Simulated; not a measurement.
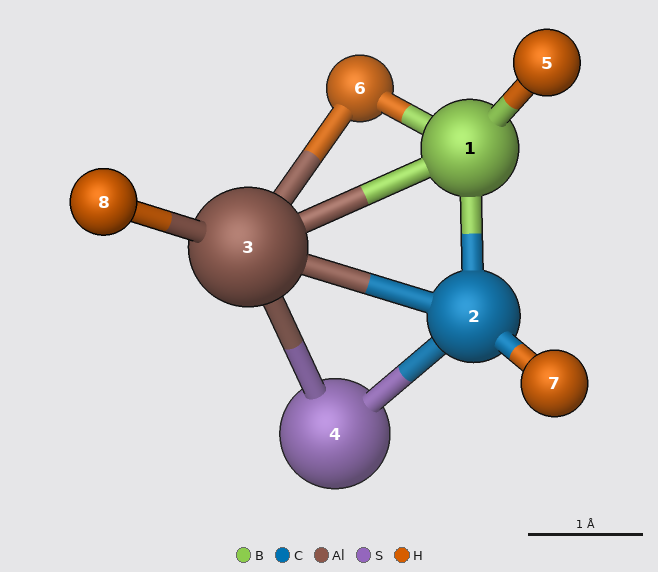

Orthographic view with a scale bar. Computed geometry: PBE-D4/def2-SVP optimisation. No frequency run is at hand to confirm it as a minimum.

Give an XYZ file in the frame of the picture: x to the right, y up, z towards the viewer, origin at the mean of the atomic positions.

```xyz
8
CH4AlBS
B    0.74   0.77  -0.10
C    0.77  -0.71  -0.15
Al  -1.22  -0.11   0.11
S   -0.46  -1.75  -1.07
H    1.42   1.53   0.56
H   -0.23   1.30  -0.75
H    1.49  -1.31   0.44
H   -2.50   0.29   0.95
```

The calculation behind this (8 atoms in its input) took 11 s of wall time on 2 threads of Arm Neoverse V2. The host was shared, and the program was a development build.
